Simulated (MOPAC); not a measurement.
**C3H11AsOSi: excited-state calculation**

- system: C3H11AsOSi
- method: PM6-D3H4, closed shell, dispersion D3H4 (MOPAC 23.2.5)

The geometry comes from this level: GFN2-xTB.

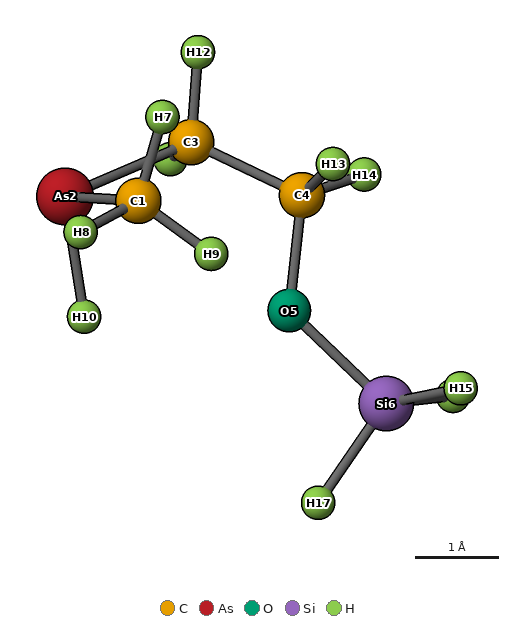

Fig. 1: The structure as given in the input (ball-and-stick view, seen at a tilt; atoms are numbered from 1 in the order of the input).

The input (run.mop)
```
pm6-d3h4 peci 1scf c.i.=(8,4) meci aux(precision=9) threads=1
C3H11AsOSi
C[AsH]CCO[SiH3]
C -1.340070 1 -1.941480 1 0.137810 1
As 0.245500 1 -1.855840 1 1.311860 1
C 1.494430 1 -0.894030 1 0.099130 1
C 0.863720 1 0.253730 1 -0.666210 1
O 0.118150 1 1.049860 1 0.212940 1
Si -0.459560 1 2.538610 1 -0.055700 1
H -1.107860 1 -2.541280 1 -0.743100 1
H -2.162590 1 -2.424540 1 0.665270 1
H -1.659770 1 -0.950610 1 -0.173060 1
H -0.201850 1 -0.628310 1 2.043630 1
H 2.311800 1 -0.513100 1 0.716940 1
H 1.924040 1 -1.607750 1 -0.609810 1
H 0.199730 1 -0.130660 1 -1.451400 1
H 1.635130 1 0.861830 1 -1.158610 1
H -1.392400 1 2.542890 1 -1.190220 1
H 0.635010 1 3.464510 1 -0.364670 1
H -1.103420 1 2.776170 1 1.225190 1
```

Hardware: 1 thread of Arm Neoverse N1, 98 GiB of memory available, shared host.

Run as:
```bash
mopac run.mop
```

Log
```
MOPAC v23.2.5
PM6-D3H4 CALCULATION RESULTS

 *  PM6-D3H4   - CORRECT DISPERSION AND HYDROGEN BOND TERMS USING THE D3H4 METHOD
 *  C.I.=(N,M) - 4 DOUBLY FILLED LEVELS USED IN A C.I. INVOLVING 8 M.O.'S
 *  1SCF       - DO 1 SCF AND THEN STOP
 *  PECI       - SINGLE AND PAIRED ELECTRON EXCITATIONS ONLY
 *  THREADS=1  - MULTI-THREADING NOT USED
 *  AUX        - OUTPUT AUXILIARY INFORMATION
 *  MECI       - M.E.C.I. WORKING TO BE PRINTED
pm6-d3h4 peci 1scf c.i.=(8,4) meci aux(precision=9) threads=1
 C3H11AsOSi
 C[AsH]CCO[SiH3]
   ATOM   CHEMICAL          X               Y               Z
  NUMBER   SYMBOL      (ANGSTROMS)     (ANGSTROMS)     (ANGSTROMS)

     1       C         -1.34007000  *  -1.94148000  *   0.13781000  *
     2      As          0.24550000  *  -1.85584000  *   1.31186000  *
     3       C          1.49443000  *  -0.89403000  *   0.09913000  *
     4       C          0.86372000  *   0.25373000  *  -0.66621000  *
     5       O          0.11815000  *   1.04986000  *   0.21294000  *
     6      Si         -0.45956000  *   2.53861000  *  -0.05570000  *
     7       H         -1.10786000  *  -2.54128000  *  -0.74310000  *
     8       H         -2.16259000  *  -2.42454000  *   0.66527000  *
     9       H         -1.65977000  *  -0.95061000  *  -0.17306000  *
    10       H         -0.20185000  *  -0.62831000  *   2.04363000  *
    11       H          2.31180000  *  -0.51310000  *   0.71694000  *
    12       H          1.92404000  *  -1.60775000  *  -0.60981000  *
    13       H          0.19973000  *  -0.13066000  *  -1.45140000  *
    14       H          1.63513000  *   0.86183000  *  -1.15861000  *
    15       H         -1.39240000  *   2.54289000  *  -1.19022000  *
    16       H          0.63501000  *   3.46451000  *  -0.36467000  *
    17       H         -1.10342000  *   2.77617000  *   1.22519000  *

          CARTESIAN COORDINATES

    NO.       ATOM           X           Y           Z

     1         C         -1.3401     -1.9415      0.1378
     2        As          0.2455     -1.8558      1.3119
     3         C          1.4944     -0.8940      0.0991
     4         C          0.8637      0.2537     -0.6662
     5         O          0.1181      1.0499      0.2129
     6        Si         -0.4596      2.5386     -0.0557
     7         H         -1.1079     -2.5413     -0.7431
     8         H         -2.1626     -2.4245      0.6653
     9         H         -1.6598     -0.9506     -0.1731
    10         H         -0.2019     -0.6283      2.0436
    11         H          2.3118     -0.5131      0.7169
    12         H          1.9240     -1.6078     -0.6098
    13         H          0.1997     -0.1307     -1.4514
    14         H          1.6351      0.8618     -1.1586
    15         H         -1.3924      2.5429     -1.1902
    16         H          0.6350      3.4645     -0.3647
    17         H         -1.1034      2.7762      1.2252

           Empirical Formula: C3 H11 O As Si  =    17 atoms

      MOLECULAR POINT GROUP   :   C1

      RHF CALCULATION, NO. OF DOUBLY OCCUPIED LEVELS = 19

 -------------------------------------------------------------------------------
 pm6-d3h4 peci 1scf c.i.=(8,4) meci aux(precision=9) threads=1
 C3H11AsOSi
 C[AsH]CCO[SiH3]

     1SCF WAS SPECIFIED, SO BFGS WAS NOT USED
     SCF FIELD WAS ACHIEVED

                              PM6-D3H4 CALCULATION

          FINAL HEAT OF FORMATION =        -38.39774 KCAL/MOL =    -160.65613 KJ/MOL

          COSMO AREA              =        170.59 SQUARE ANGSTROMS
          COSMO VOLUME            =        174.69 CUBIC ANGSTROMS

          IONIZATION POTENTIAL    =          9.134854 EV          STATE:   1 SINGLET A
          HOMO LUMO ENERGIES (EV) =         -9.135  0.156
          NO. OF FILLED LEVELS    =         19
          MOLECULAR WEIGHT        =        166.1264         POINT GROUP:  C1

          MOLECULAR DIMENSIONS (Angstroms)

            Atom       Atom       Distance
            H    16    H     8     6.60063
            H    12    H    17     5.12516
            H    10    H    15     3.60486

          SCF CALCULATIONS        =          1

          WALL-CLOCK TIME         =      0.031 SECONDS
          COMPUTATION TIME        =      0.033 SECONDS

   ATOM   CHEMICAL          X               Y               Z
  NUMBER   SYMBOL      (ANGSTROMS)     (ANGSTROMS)     (ANGSTROMS)

     1       C         -1.34007000  *  -1.94148000  *   0.13781000  *
     2      As          0.24550000  *  -1.85584000  *   1.31186000  *
     3       C          1.49443000  *  -0.89403000  *   0.09913000  *
     4       C          0.86372000  *   0.25373000  *  -0.66621000  *
     5       O          0.11815000  *   1.04986000  *   0.21294000  *
     6      Si         -0.45956000  *   2.53861000  *  -0.05570000  *
     7       H         -1.10786000  *  -2.54128000  *  -0.74310000  *
     8       H         -2.16259000  *  -2.42454000  *   0.66527000  *
     9       H         -1.65977000  *  -0.95061000  *  -0.17306000  *
    10       H         -0.20185000  *  -0.62831000  *   2.04363000  *
    11       H          2.31180000  *  -0.51310000  *   0.71694000  *
    12       H          1.92404000  *  -1.60775000  *  -0.60981000  *
    13       H          0.19973000  *  -0.13066000  *  -1.45140000  *
    14       H          1.63513000  *   0.86183000  *  -1.15861000  *
    15       H         -1.39240000  *   2.54289000  *  -1.19022000  *
    16       H          0.63501000  *   3.46451000  *  -0.36467000  *
    17       H         -1.10342000  *   2.77617000  *   1.22519000  *

                             CARTESIAN COORDINATES

   1    C       -1.340070000    -1.941480000     0.137810000
   2   As        0.245500000    -1.855840000     1.311860000
   3    C        1.494430000    -0.894030000     0.099130000
   4    C        0.863720000     0.253730000    -0.666210000
   5    O        0.118150000     1.049860000     0.212940000
   6   Si       -0.459560000     2.538610000    -0.055700000
   7    H       -1.107860000    -2.541280000    -0.743100000
   8    H       -2.162590000    -2.424540000     0.665270000
   9    H       -1.659770000    -0.950610000    -0.173060000
  10    H       -0.201850000    -0.628310000     2.043630000
  11    H        2.311800000    -0.513100000     0.716940000
  12    H        1.924040000    -1.607750000    -0.609810000
  13    H        0.199730000    -0.130660000    -1.451400000
  14    H        1.635130000     0.861830000    -1.158610000
  15    H       -1.392400000     2.542890000    -1.190220000
  16    H        0.635010000     3.464510000    -0.364670000
  17    H       -1.103420000     2.776170000     1.225190000

           Empirical Formula: C3 H11 O As Si  =    17 atoms

      MOLECULAR POINT GROUP   :   C1

                  EIGENVALUES
 -30.48547 -26.62371 -24.35534 -21.79725 -19.32307 -16.80107 -16.33314 -15.56162
 -15.11539 -14.14007 -13.61768 -13.29200 -11.98362 -11.86811 -11.10542 -10.94861
 -10.89517 -10.57288  -9.13485   0.15644   1.03475   1.10745   1.49985   2.09982
   2.34974   2.43030   2.66810   3.82899   3.97194   4.24306   4.87843   5.04359
   5.23690   5.41719   5.69613   5.85107   6.12456   6.28406   6.53440   7.27962
  52.66525  52.74163  52.79213  53.24274  53.45884

              NET ATOMIC CHARGES AND DIPOLE CONTRIBUTIONS

  ATOM NO.   TYPE          CHARGE      No. of ELECS.   s-Pop       p-Pop       d-Pop
    1          C          -0.712485        4.7125     1.08109     3.63140
    2         As           0.389126        4.6109     1.73167     2.86378     0.01543
    3          C          -0.578339        4.5783     1.09451     3.48383
    4          C           0.113246        3.8868     1.07478     2.81198
    5          O          -0.518682        6.5187     1.67418     4.84451
    6         Si           0.250567        3.7494     1.16088     1.67067     0.91789
    7          H           0.170193        0.8298     0.82981
    8          H           0.171371        0.8286     0.82863
    9          H           0.182191        0.8178     0.81781
   10          H           0.038324        0.9617     0.96168
   11          H           0.171066        0.8289     0.82893
   12          H           0.167221        0.8328     0.83278
   13          H           0.114271        0.8857     0.88573
   14          H           0.103281        0.8967     0.89672
   15          H          -0.028009        1.0280     1.02801
   16          H          -0.027697        1.0277     1.02770
   17          H          -0.005645        1.0056     1.00565
 DIPOLE           X         Y         Z       TOTAL
 POINT-CHG.     0.839    -1.019    -0.187     1.333
 HYBRID        -0.203     0.591    -0.760     0.984
 SUM            0.636    -0.428    -0.947     1.218

          ATOMIC ORBITAL ELECTRON POPULATIONS

     Atom    s        px        py        pz      x^2-y^2     xz        z^2       yz        xy
    1  C   1.08109   1.21468   1.20161   1.21511
    2 As   1.73167   0.81635   1.15745   0.88998   0.00328   0.00504   0.00080   0.00383   0.00247
    3  C   1.09451   1.19508   1.11172   1.17704
    4  C   1.07478   0.98439   0.92482   0.90277
    5  O   1.67418   1.65555   1.55600   1.63296
    6 Si   1.16088   0.62188   0.35786   0.69093   0.13754   0.25173   0.16272   0.10380   0.26210
    7  H   0.82981
    8  H   0.82863
    9  H   0.81781
   10  H   0.96168
   11  H   0.82893
   12  H   0.83278
   13  H   0.88573
   14  H   0.89672
   15  H   1.02801
   16  H   1.02770
   17  H   1.00565

          MULTI-ELECTRON CONFIGURATION INTERACTION CALCULATION

          COMPONENT OF SPIN  =  0.0

           NO OF CONFIGURATIONS CONSIDERED = 49

 CONFIGURATIONS CONSIDERED IN C.I.
 M.O. NUMBER :        16  17  18  19  20  21  22  23
          ENERGY

              1        1   1   1   1   0   0   0   0
          0.0000       1   1   1   1   0   0   0   0

              2        1   1   1   1   0   0   0   0
          6.5752       1   1   1   0   1   0   0   0

              3        1   1   1   1   0   0   0   0
          7.4696       1   1   1   0   0   1   0   0

              4        1   1   1   1   0   0   0   0
          7.5218       1   1   1   0   0   0   1   0

              5        1   1   1   1   0   0   0   0
          7.1444       1   1   1   0   0   0   0   1

              6        1   1   1   1   0   0   0   0
          7.1856       1   1   0   1   1   0   0   0

              7        1   1   1   1   0   0   0   0
          8.0826       1   1   0   1   0   1   0   0

              8        1   1   1   1   0   0   0   0
          8.2302       1   1   0   1   0   0   1   0

              9        1   1   1   1   0   0   0   0
          7.5248       1   1   0   1   0   0   0   1

             10        1   1   1   1   0   0   0   0
          6.9329       1   0   1   1   1   0   0   0

             11        1   1   1   1   0   0   0   0
          7.7789       1   0   1   1   0   1   0   0

             12        1   1   1   1   0   0   0   0
          7.7886       1   0   1   1   0   0   1   0

             13        1   1   1   1   0   0   0   0
          7.7133       1   0   1   1   0   0   0   1

             14        1   1   1   1   0   0   0   0
          6.2802       0   1   1   1   1   0   0   0

             15        1   1   1   1   0   0   0   0
          6.9648       0   1   1   1   0   1   0   0

             16        1   1   1   1   0   0   0   0
          7.2668       0   1   1   1   0   0   1   0

             17        1   1   1   1   0   0   0   0
          7.6444       0   1   1   1   0   0   0   1

             18        1   1   1   0   1   0   0   0
          6.5752       1   1   1   1   0   0   0   0

             19        1   1   1   0   1   0   0   0
         20.5451       1   1   1   0   1   0   0   0

             20        1   1   1   0   0   1   0   0
          7.4696       1   1   1   1   0   0   0   0

             21        1   1   1   0   0   1   0   0
         22.1015       1   1   1   0   0   1   0   0

             22        1   1   1   0   0   0   1   0
          7.5218       1   1   1   1   0   0   0   0

             23        1   1   1   0   0   0   1   0
         22.0955       1   1   1   0   0   0   1   0

             24        1   1   1   0   0   0   0   1
          7.1444       1   1   1   1   0   0   0   0

             25        1   1   1   0   0   0   0   1
         19.8361       1   1   1   0   0   0   0   1

             26        1   1   0   1   1   0   0   0
          7.1856       1   1   1   1   0   0   0   0

             27        1   1   0   1   1   0   0   0
         19.3184       1   1   0   1   1   0   0   0

             28        1   1   0   1   0   1   0   0
          8.0826       1   1   1   1   0   0   0   0

             29        1   1   0   1   0   1   0   0
         20.9109       1   1   0   1   0   1   0   0

             30        1   1   0   1   0   0   1   0
          8.2302       1   1   1   1   0   0   0   0

             31        1   1   0   1   0   0   1   0
         21.2844       1   1   0   1   0   0   1   0

             32        1   1   0   1   0   0   0   1
          7.5248       1   1   1   1   0   0   0   0

             33        1   1   0   1   0   0   0   1
         17.6626       1   1   0   1   0   0   0   1

             34        1   0   1   1   1   0   0   0
          6.9329       1   1   1   1   0   0   0   0

             35        1   0   1   1   1   0   0   0
         16.8109       1   0   1   1   1   0   0   0

             36        1   0   1   1   0   1   0   0
          7.7789       1   1   1   1   0   0   0   0

             37        1   0   1   1   0   1   0   0
         18.2091       1   0   1   1   0   1   0   0

             38        1   0   1   1   0   0   1   0
          7.7886       1   1   1   1   0   0   0   0

             39        1   0   1   1   0   0   1   0
         18.0168       1   0   1   1   0   0   1   0

             40        1   0   1   1   0   0   0   1
          7.7133       1   1   1   1   0   0   0   0

             41        1   0   1   1   0   0   0   1
         16.9283       1   0   1   1   0   0   0   1

             42        0   1   1   1   1   0   0   0
          6.2802       1   1   1   1   0   0   0   0

             43        0   1   1   1   1   0   0   0
         14.3186       0   1   1   1   1   0   0   0

             44        0   1   1   1   0   1   0   0
          6.9648       1   1   1   1   0   0   0   0

             45        0   1   1   1   0   1   0   0
         15.0642       0   1   1   1   0   1   0   0

             46        0   1   1   1   0   0   1   0
          7.2668       1   1   1   1   0   0   0   0

             47        0   1   1   1   0   0   1   0
         16.1128       0   1   1   1   0   0   1   0

             48        0   1   1   1   0   0   0   1
          7.6444       1   1   1   1   0   0   0   0

             49        0   1   1   1   0   0   0   1
         16.8760       0   1   1   1   0   0   0   1

  STATE       ENERGY (EV)        Q.N.  SPIN   SYMMETRY              POLARIZATION
         ABSOLUTE     RELATIVE                                X           Y           Z

    1+   -0.001502    0.000000     1+  SINGLET     A
    2     5.463617    5.465118     1   TRIPLET     A
    3     5.639749    5.641251     2   SINGLET     A         0.0011      0.0002      0.0001
    4     6.154802    6.156304     2   TRIPLET     A
    5     6.298253    6.299755     3   SINGLET     A         0.0214      0.0042      0.0010
    6     6.544887    6.546388     3   TRIPLET     A
    7     6.551273    6.552775     4   SINGLET     A         0.0005      0.0073      0.0006
    8     6.567983    6.569485     4   TRIPLET     A
    9     6.624249    6.625751     5   SINGLET     A         0.0000      0.0036      0.0223
   10     6.811451    6.812952     5   TRIPLET     A
   11     7.000778    7.002280     6   SINGLET     A         0.0001      0.0042      0.0109
   12     7.024726    7.026228     6   TRIPLET     A
   13     7.048112    7.049613     7   TRIPLET     A
   14     7.111132    7.112634     7   SINGLET     A         0.0044      0.0284      0.0016
   15     7.133725    7.135227     8   SINGLET     A         0.0024      0.0085      0.0014
   16     7.459514    7.461016     8   TRIPLET     A
   17     7.461537    7.463038     9   SINGLET     A         0.0001      0.0018      0.0009
   18     7.518815    7.520317     9   TRIPLET     A
   19     7.519756    7.521258    10   SINGLET     A         0.0003      0.0000      0.0000
   20     7.656009    7.657510    10   TRIPLET     A
   21     7.725106    7.726607    11   SINGLET     A         0.0083      0.0721      0.0040
   22     7.747674    7.749176    11   TRIPLET     A
   23     7.759729    7.761231    12   SINGLET     A         0.0034      0.0141      0.0000
   24     7.950830    7.952332    12   TRIPLET     A
   25     7.974324    7.975826    13   TRIPLET     A
   26     8.004555    8.006056    13   SINGLET     A         0.0030      0.0270      0.0042
   27     8.021155    8.022657    14   SINGLET     A         0.0083      0.0080      0.0066
   28     8.314569    8.316070    14   TRIPLET     A
   29     8.348149    8.349650    15   SINGLET     A         0.0097      0.0034      0.0002
   30     8.637035    8.638536    15   TRIPLET     A
   31     8.647300    8.648801    16   SINGLET     A         0.0043      0.0000      0.0008
   32     8.721925    8.723426    16   TRIPLET     A
   33     8.723793    8.725295    17   SINGLET     A         0.0014      0.0005      0.0029
   34    14.044323   14.045825    18   SINGLET     A
   35    14.823675   14.825177    19   SINGLET     A
   36    15.879437   15.880938    20   SINGLET     A         0.0000      0.0000      0.0000
   37    16.252338   16.253840    21   SINGLET     A
   38    16.785429   16.786931    22   SINGLET     A
   39    17.067523   17.069025    23   SINGLET     A
   40    17.936357   17.937859    24   SINGLET     A
   41    18.221174   18.222675    25   SINGLET     A
   42    18.552402   18.553904    26   SINGLET     A
   43    19.392261   19.393762    27   SINGLET     A
   44    19.843496   19.844998    28   SINGLET     A
   45    20.609073   20.610574    29   SINGLET     A
   46    20.837245   20.838747    30   SINGLET     A
   47    21.499846   21.501348    31   SINGLET     A
   48    21.910836   21.912338    32   SINGLET     A
   49    22.479117   22.480618    33   SINGLET     A
           The "+" symbol indicates the root used.

 *                    *
 * JOB ENDED NORMALLY *
 *                    *

 TOTAL JOB TIME:             0.05 SECONDS

 == MOPAC DONE ==
```

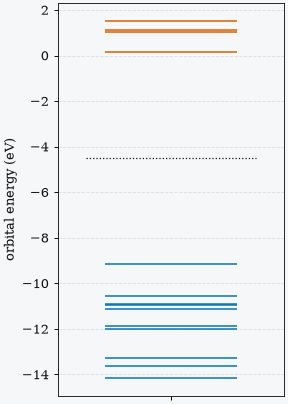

Fig. 2: Orbital energies near the frontier; the dotted line parts filled from empty levels, and levels within 0.02 eV of each other stand side by side. Highest filled −9.13 eV, lowest empty 0.16 eV, 9.29 eV apart.

Results in brief

```tsv
quantity	value
outcome	converged
heat of formation	−38.40 kcal/mol
basis functions	45
HOMO	−9.13 eV
LUMO	0.16 eV
dipole moment	1.22 D
peak memory	0.071 GiB
```

Notes

MOPAC's energies along a path are heats of formation.
